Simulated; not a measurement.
**Nudged elastic band, with input and output: C2H5FSZn (part 2 of 2)**

Continued. System: C2H5FSZn, SMILES [CH3][Zn][CH](F)S. Method: RKS revPBE-D4/def2-SVP. It belongs to a series of runs on one base structure; here: band between the two ends.

Geometry of the input (Å):
```
C  -0.4503  0.3407  2.1221
Zn -0.1224  -0.2718  0.2954
C  0.2784  -0.8066  -1.5785
F  -0.8200  -1.1665  -2.3682
S  1.2473  0.5653  -2.3340
H  0.4222  0.1300  2.7757
H  -0.6382  1.4347  2.1499
H  -1.3347  -0.1681  2.5597
H  1.0109  -1.6475  -1.6171
H  0.4066  1.5898  -2.0049
```

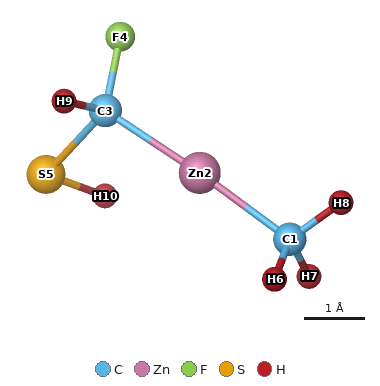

*The structure as given in the input (ball-and-stick view, seen at a tilt; atoms are numbered from 1 in the order of the input). Sticks mark near contacts.*

```
Total energy: -64106.56137222 eV, -2355.8726774410 hartree
Atom 0 at    -0.432488     0.311474     2.129361 Å, force     0.004966    -0.015094    -0.033958 eV/Å
Atom 1 at    -0.210613    -0.246578     0.268557 Å, force    -0.005232     0.005244    -0.006119 eV/Å
Atom 2 at     0.115761    -0.749361    -1.629626 Å, force     0.001387     0.044559     0.043099 eV/Å
Atom 3 at    -0.992800    -0.744648    -2.481978 Å, force     0.005490    -0.001019    -0.004628 eV/Å
Atom 4 at     1.457388     0.363128    -2.234977 Å, force     0.004077    -0.040842    -0.022556 eV/Å
Atom 5 at     0.420504     0.938056     2.464507 Å, force    -0.002734    -0.002964     0.004562 eV/Å
Atom 6 at    -1.363974     0.901180     2.260442 Å, force    -0.000031    -0.002593     0.006429 eV/Å
Atom 7 at    -0.491726    -0.573915     2.796700 Å, force    -0.002847     0.012097     0.015975 eV/Å
Atom 8 at     0.598692    -1.752352    -1.706786 Å, force     0.013226     0.007763    -0.018389 eV/Å
Atom 9 at     0.899247     1.553027    -1.866202 Å, force    -0.018302    -0.007150     0.015584 eV/Å
Dipole moment:    -0.006233     0.015126     0.406197 e Å
this run last wrote the band of iteration 12 to [file]
```

### The last band as extended XYZ (Å, eV, eV/Å)
```
10
Properties=species:S:1:pos:R:3:forces:R:3 image=0 energy=-64106.56147
C    -0.4503    0.3407    2.1221   -0.0048  -0.0012  -0.0020
Zn   -0.1224   -0.2718    0.2954    0.0026  -0.0016  -0.0002
C     0.2784   -0.8066   -1.5785   -0.0063  -0.0043   0.0019
F    -0.8200   -1.1665   -2.3682    0.0007   0.0012   0.0026
S     1.2473    0.5653   -2.3340   -0.0009   0.0125  -0.0010
H     0.4222    0.1300    2.7757    0.0006  -0.0007  -0.0013
H    -0.6382    1.4347    2.1499    0.0003   0.0003   0.0001
H    -1.3347   -0.1681    2.5597    0.0019   0.0017   0.0007
H     1.0109   -1.6475   -1.6171    0.0010  -0.0009   0.0008
H     0.4066    1.5898   -2.0049    0.0049  -0.0069  -0.0017
10
Properties=species:S:1:pos:R:3:forces:R:3 image=1 energy=-64106.56144
C    -0.4537    0.3397    2.1206   -0.0001   0.0000  -0.0002
Zn   -0.1396   -0.2708    0.2910    0.0006   0.0005   0.0003
C     0.2514   -0.8032   -1.5854   -0.0010   0.0019   0.0013
F    -0.8564   -1.0926   -2.3903   -0.0010  -0.0004  -0.0011
S     1.3004    0.5256   -2.3122    0.0019  -0.0017  -0.0012
H     0.4803    0.3001    2.7198   -0.0001  -0.0001  -0.0001
H    -0.8211    1.3875    2.1344   -0.0001  -0.0002   0.0001
H    -1.2117   -0.2932    2.6280   -0.0001   0.0000   0.0003
H     0.9383   -1.6817   -1.6286    0.0010   0.0012  -0.0005
H     0.5120    1.5887   -1.9773   -0.0011  -0.0013   0.0012
10
Properties=species:S:1:pos:R:3:forces:R:3 image=2 energy=-64106.56147
C    -0.4536    0.3351    2.1217    0.0001   0.0006  -0.0005
Zn   -0.1553   -0.2661    0.2864    0.0021  -0.0013   0.0010
C     0.2232   -0.7943   -1.5938   -0.0075   0.0048   0.0022
F    -0.8925   -1.0141   -2.4100   -0.0006  -0.0012  -0.0019
S     1.3463    0.4859   -2.2962    0.0075  -0.0032  -0.0035
H     0.5087    0.4713    2.6589   -0.0002   0.0000  -0.0006
H    -0.9929    1.3055    2.1403   -0.0004   0.0004   0.0008
H    -1.0604   -0.4014    2.6891   -0.0001  -0.0001   0.0000
H     0.8624   -1.7077   -1.6437    0.0029   0.0027  -0.0007
H     0.6141    1.5858   -1.9527   -0.0038  -0.0027   0.0032
10
Properties=species:S:1:pos:R:3:forces:R:3 image=3 energy=-64106.56156
C    -0.4496    0.3278    2.1236   -0.0011   0.0035   0.0029
Zn   -0.1710   -0.2609    0.2813    0.0025  -0.0028   0.0011
C     0.1915   -0.7813   -1.6041   -0.0138   0.0022  -0.0034
F    -0.9297   -0.9284   -2.4296    0.0048   0.0000   0.0021
S     1.3867    0.4455   -2.2815    0.0077   0.0002  -0.0031
H     0.5074    0.6373    2.5940   -0.0012  -0.0004  -0.0012
H    -1.1437    1.1938    2.1638    0.0010  -0.0013   0.0005
H    -0.8864   -0.4854    2.7405    0.0006   0.0002  -0.0015
H     0.7802   -1.7274   -1.6640    0.0026   0.0031   0.0002
H     0.7145    1.5789   -1.9241   -0.0030  -0.0048   0.0021
10
Properties=species:S:1:pos:R:3:forces:R:3 image=4 energy=-64106.56165
C    -0.4407    0.3190    2.1243   -0.0006   0.0017   0.0008
Zn   -0.1936   -0.2586    0.2740    0.0023  -0.0016   0.0000
C     0.1532   -0.7671   -1.6177    0.0045   0.0056   0.0042
F    -0.9615   -0.8381   -2.4601   -0.0083  -0.0003  -0.0013
S     1.4219    0.4080   -2.2548    0.0035  -0.0042  -0.0016
H     0.4814    0.7933    2.5213   -0.0002   0.0003  -0.0005
H    -1.2653    1.0584    2.2041   -0.0012   0.0005   0.0002
H    -0.6920   -0.5406    2.7804   -0.0008  -0.0021  -0.0002
H     0.6921   -1.7417   -1.6885    0.0027   0.0018  -0.0016
H     0.8045    1.5675   -1.8829   -0.0019  -0.0017   0.0002
10
Properties=species:S:1:pos:R:3:forces:R:3 image=5 energy=-64106.56132
C    -0.4325    0.3115    2.1294    0.0050  -0.0151  -0.0340
Zn   -0.2106   -0.2466    0.2686   -0.0052   0.0052  -0.0061
C     0.1158   -0.7494   -1.6296    0.0014   0.0446   0.0431
F    -0.9928   -0.7446   -2.4820    0.0055  -0.0010  -0.0046
S     1.4574    0.3631   -2.2350    0.0041  -0.0408  -0.0226
H     0.4205    0.9381    2.4645   -0.0027  -0.0030   0.0046
H    -1.3640    0.9012    2.2604    0.0000  -0.0026   0.0064
H    -0.4917   -0.5739    2.7967   -0.0028   0.0121   0.0160
H     0.5987   -1.7524   -1.7068    0.0132   0.0078  -0.0184
H     0.8992    1.5530   -1.8662   -0.0183  -0.0072   0.0156
10
Properties=species:S:1:pos:R:3:forces:R:3 image=6 energy=-64106.56159
C    -0.4445    0.3171    2.1266    0.0121  -0.0077  -0.0097
Zn   -0.2024   -0.2462    0.2713   -0.0147   0.0062  -0.0168
C     0.1226   -0.7480   -1.6266    0.0269  -0.0235   0.0034
F    -0.9918   -0.7337   -2.4728   -0.0058   0.0093   0.0012
S     1.4718    0.3428   -2.2463   -0.0186   0.0083   0.0099
H     0.3251    1.0606    2.4235   -0.0057  -0.0080   0.0057
H    -1.4429    0.7798    2.2748    0.0019  -0.0031   0.0032
H    -0.3657   -0.5515    2.8141   -0.0015   0.0143   0.0083
H     0.5948   -1.7555   -1.7090   -0.0051  -0.0112   0.0031
H     0.9330    1.5345   -1.8556    0.0105   0.0154  -0.0085
10
Properties=species:S:1:pos:R:3:forces:R:3 image=7 energy=-64106.56172
C    -0.4508    0.3199    2.1252    0.0015  -0.0031  -0.0132
Zn   -0.2091   -0.2450    0.2697   -0.0038   0.0018  -0.0014
C     0.1242   -0.7499   -1.6257    0.0066  -0.0056   0.0053
F    -0.9858   -0.7259   -2.4777   -0.0034   0.0009  -0.0010
S     1.4838    0.3318   -2.2380   -0.0031   0.0050   0.0009
H     0.2207    1.1675    2.3766    0.0002   0.0003   0.0031
H    -1.4962    0.6455    2.3089    0.0005   0.0002   0.0023
H    -0.2260   -0.5123    2.8250   -0.0001   0.0006   0.0045
H     0.5888   -1.7614   -1.7055   -0.0021  -0.0033   0.0009
H     0.9504    1.5297   -1.8584    0.0036   0.0032  -0.0014
10
Properties=species:S:1:pos:R:3:forces:R:3 image=8 energy=-64106.56165
C    -0.4574    0.3280    2.1218    0.0003  -0.0018  -0.0066
Zn   -0.2129   -0.2434    0.2689   -0.0030   0.0018  -0.0030
C     0.1264   -0.7552   -1.6235    0.0087  -0.0100  -0.0014
F    -0.9792   -0.7298   -2.4814    0.0026   0.0018   0.0043
S     1.4936    0.3193   -2.2322   -0.0113   0.0078   0.0059
H     0.0982    1.2668    2.3283    0.0008   0.0007   0.0013
H    -1.5297    0.5095    2.3450   -0.0002   0.0000   0.0004
H    -0.0899   -0.4467    2.8272    0.0004  -0.0005   0.0033
H     0.5879   -1.7684   -1.6979   -0.0057  -0.0043   0.0006
H     0.9630    1.5198   -1.8563    0.0075   0.0045  -0.0051
10
Properties=species:S:1:pos:R:3:forces:R:3 image=9 energy=-64106.56159
C    -0.4656    0.3379    2.1189   -0.0002  -0.0001  -0.0019
Zn   -0.2151   -0.2405    0.2691   -0.0015  -0.0007  -0.0003
C     0.1298   -0.7620   -1.6195   -0.0007   0.0047   0.0032
F    -0.9727   -0.7321   -2.4811   -0.0022  -0.0011  -0.0008
S     1.5054    0.3020   -2.2275    0.0049  -0.0027  -0.0029
H    -0.0380    1.3491    2.2841    0.0004   0.0002   0.0007
H    -1.5434    0.3758    2.3827    0.0005   0.0000  -0.0004
H     0.0326   -0.3606    2.8239    0.0002   0.0000   0.0008
H     0.5840   -1.7790   -1.6882    0.0019   0.0021  -0.0009
H     0.9830    1.5093   -1.8623   -0.0032  -0.0025   0.0025
10
Properties=species:S:1:pos:R:3:forces:R:3 image=10 energy=-64106.56150
C    -0.4760    0.3501    2.1151   -0.0007  -0.0004  -0.0042
Zn   -0.2186   -0.2348    0.2682   -0.0011   0.0006   0.0072
C     0.1327   -0.7682   -1.6154    0.0099   0.0000   0.0161
F    -0.9649   -0.7314   -2.4822   -0.0105  -0.0002  -0.0156
S     1.5233    0.2775   -2.2213    0.0017  -0.0073  -0.0050
H    -0.1826    1.4132    2.2439    0.0010   0.0012   0.0003
H    -1.5385    0.2501    2.4209   -0.0001   0.0001   0.0001
H     0.1377   -0.2579    2.8127    0.0009  -0.0002   0.0023
H     0.5760   -1.7907   -1.6751    0.0024   0.0058  -0.0046
H     1.0109    1.4921   -1.8667   -0.0032   0.0005   0.0035
```

### Summary

| quantity | value |
| --- | --- |
| outcome | converged |
| highest image above the start | 0.000 eV |
| highest image above the end | 0.000 eV |
| wall time | 4.1 min (CPU time 8.1 min) |
| peak memory | 0.17 GiB |

Whether the highest image is a saddle point, and of what order, was not checked.

Hardware: 2 threads of Arm Neoverse V2. The host was shared, and the program was a development build.
